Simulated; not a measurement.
# Be2GeP2: one candidate of a structure search

Aim: relax a trial structure of Be2GeP2 and see where it ends.

Program: an electronic-structure code. Level of theory: DFT PBE+D3(BJ), scalar-relativistic, plane waves, PAW. These are calculated values, not measurements.

**1. The structure to begin with**

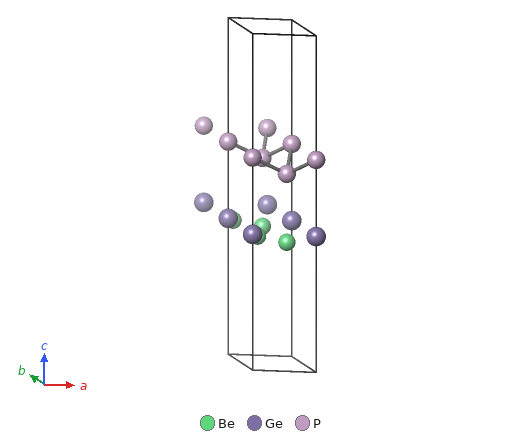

The starting structure, seen slightly off an axis (beryllium green, germanium purple, phosphorus pink). 1×2×1 cells are drawn. Atoms on the faces are drawn again on the opposite ones.

As a file:

```cif
data_structure
_symmetry_space_group_name_H-M 'P 1'
_symmetry_Int_Tables_number 1
_cell_length_a 3.4853
_cell_length_b 3.4853
_cell_length_c 19.0000
_cell_angle_alpha 90.000
_cell_angle_beta 90.000
_cell_angle_gamma 120.000
_cell_volume 199.88
loop_
_atom_site_label
_atom_site_type_symbol
_atom_site_fract_x
_atom_site_fract_y
_atom_site_fract_z
_atom_site_occupancy
Be1 Be 0.33333 0.66667 0.36854 1
Be2 Be 0.66667 0.33333 0.36854 1
Ge1 Ge 0.00000 0.00000 0.40360 1
P1 P 0.00000 0.00000 0.63146 1
P2 P 0.66667 0.33333 0.57175 1
```

A structure generator made this guess: two kinds of sheet as a bilayer. Lengths come from tabulated atomic sizes and are only a guess.

Only a and b are periodic; c spans vacuum, so the box's volume, pressure and space group aren't properties of the sheet.

**2. The guess as it stands, on a coarse mesh**

Input file input.yaml:

```yaml
crystal:
  lattice:
    - [3.48528833, 0.0, 0.0]
    - [-1.74264417, 3.01834854, 0.0]
    - [0.0, 0.0, 19.0]
  atoms:
    - { symbol: Be, position: [0.33333333, 0.66666667, 0.36853864] }
    - { symbol: Be, position: [0.66666667, 0.33333333, 0.36853864] }
    - { symbol: Ge, position: [0.0, 0.0, 0.40359552] }
    - { symbol: P, position: [0.0, 0.0, 0.63146136] }
    - { symbol: P, position: [0.66666667, 0.33333333, 0.57175342] }
  periodic: [true, true, false]
basis:
  ecutwfc: 420
kpoints:
  mp_grid: { grid: [6, 6, 1] }
hamiltonian:
  xc: pbe
  dispersion: d3bj
scf:
  occupations: { method: gaussian, width: 0.1 }
  lower_state_search: "off"
output:
  forces: true
  stress: true
  eigenvalues: true
```

On the command line:

```console
$ dft run input.yaml --threads 1 --pin off --max-ram 2048MiB --backend cpu --events-out ev --progress --plain --runs-dir out
```

The program printed, shortened:

```text
Warning: crystal.periodic: the lattice vector that does not repeat stood 0.000° off the slab's normal, 19.000 Å along it as the deck builds it. The run solves the slab on a vector along the normal, 33.791 Å long, with every atom where it was (on the deck's vector they left 14.00 Å outside [...]
Warning: the atoms were moved onto the symmetric positions of the space group found under crystal.symmetry.tolerance 1.0e-5 (fractional; no operation is sought that the atoms, as they stand in a round, miss by more than twice it, and no atom is moved by as much as it), and the run uses [...]
Warning: RAYON_NUM_THREADS=1 ignored (pool sized by the plan → 1); use --threads N
[...]
Pseudopotentials: kind: paw
Pseudopotential: Be, paw, valence charge 2, recommended cutoff 420 eV (normal), Be.paw
Pseudopotential: Ge, paw, valence charge 14, recommended cutoff 420 eV (normal), Ge.paw
Pseudopotential: P, paw, valence charge 5, recommended cutoff 420 eV (normal), P.paw
Functional definition: PBE
[...]
SCF iter  10: F=-5990.651692 eV  HF=-5990.651692 eV  |F-HF|=1.54e-8  |Δ(HF+E_count)|=   6.86e-8  Δρ=1.37e-6  dr2=1.05e-8  ethr=3.57e-10  ⟨swp⟩=14.9  Hψ=838  notcnv=0
[...]
SCF converged after 10 iterations
Free energy (F): -5990.651692 eV
[...]
E sigma→0 (E₀):  -5990.649549 eV
Entropy (-TS):   -0.004285 eV (-0.857 meV/atom)
Fermi energy:    -4.614656 eV
[...]
--- Forces (eV/Å), atoms counted from 1 ---
  atom   1  Be     0.00000000    -0.00000000    -0.45985811
  atom   2  Be     0.00000000     0.00000000    -0.48953769
  atom   3  Ge    -0.00000000     0.00000000     1.07853831
  atom   4  P     -0.00000000     0.00000000     0.65548952
  atom   5  P      0.00000000     0.00000000    -0.78461075
[...]
--- 2D stress c σ (N/m, compression-positive) ---
        6.072558       0.000000       0.000000
        0.000000       6.072558       0.000000
        0.000000       0.000000       0.000000
  P = ½ c Tr σ = 6.0726 N/m
--- Band table (eV; the first three rows and the last of 7) ---
  k-point 0: bands = ["-29.2078", "-29.2078", "-29.1754", "-29.1521", "-29.1521", "-19.4084", "-16.6882", "-11.7595", "-8.8750", "-6.9222", "-6.9222", "-5.5443", "-4.1194", "-4.1194", "-3.9984", "-3.8202", "-3.8202", "-2.7282", "-2.7282"]
[...]
```

Wall time 3.4 s (1 thread of Intel Xeon 6975P-C (Granite Rapids), shared host); peak memory 0.51 GiB.

The probe gives largest force 1.08 eV/Å, gap on this mesh none (metal). A cheap, loose relaxation comes first.

(Continued in part 2 of 3.)
